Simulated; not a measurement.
# Atoms in CdHgTe₂

CdHgTe₂, tetragonal, space group P4̄m2 (No. 115), a = 4.543 Å and c = 6.418 Å. This is the relaxed structure, by LDA.

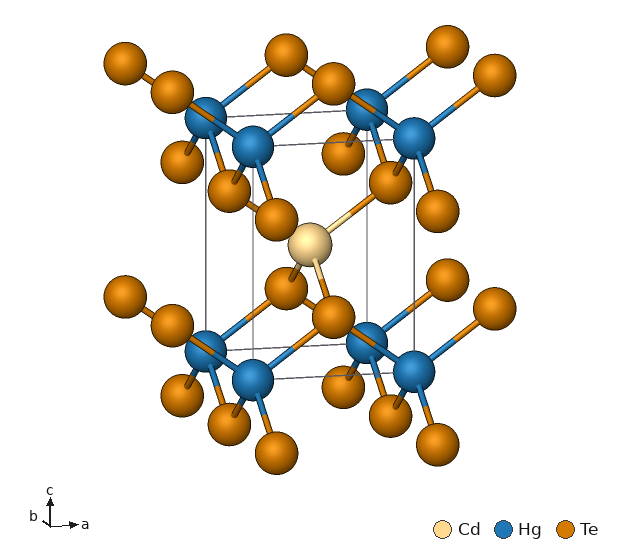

The frame is the conventional cell. Atoms beyond the cell are drawn where they complete the neighbours of those inside.

## Read from the plot

1. By how many Te atoms is Cd surrounded, and in which shape?
2. By how many Te atoms is Hg surrounded, and in which shape?

## Answers

1. Four Te, at the corners of a regular tetrahedron, 2.78 Å away.
2. Four Te, at the corners of a regular tetrahedron, 2.79 Å away.

The structure was constructed for the calculation and doesn't come from an experiment.

Run time: 2.2 min on 4 threads of Arm Neoverse V1, shared host (cell relaxation, LDA, CdHgTe2, 8 atoms, k-mesh 6×6×6, cutoff 420 eV).
